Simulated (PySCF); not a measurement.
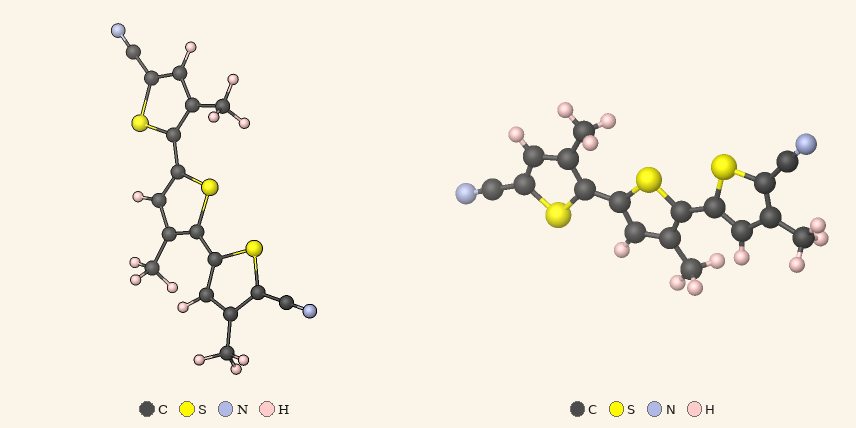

The same structure drawn twice, from different directions.

The geometry was computed by an optimisation with GFN2-xTB. No frequency run is at hand to confirm it as a minimum.

Identify the structure.

It has 34 atoms: 17 carbon, 12 hydrogen, 2 nitrogen and 3 sulfur (C₁₇H₁₂N₂S₃). Its SMILES string is `Cc1cc(-c2sc(-c3sc(C#N)cc3C)cc2C)sc1C#N`. Independent rings (smallest set): 3 of 5 members, 3 of them aromatic. Among its groups: nitrile.

Time and hardware: the calculation behind this (34 atoms in its input) took 2.4 min of wall time on one thread of Arm Neoverse N1, with a peak memory of 0.7 GiB. The host was shared, so the time is rough.
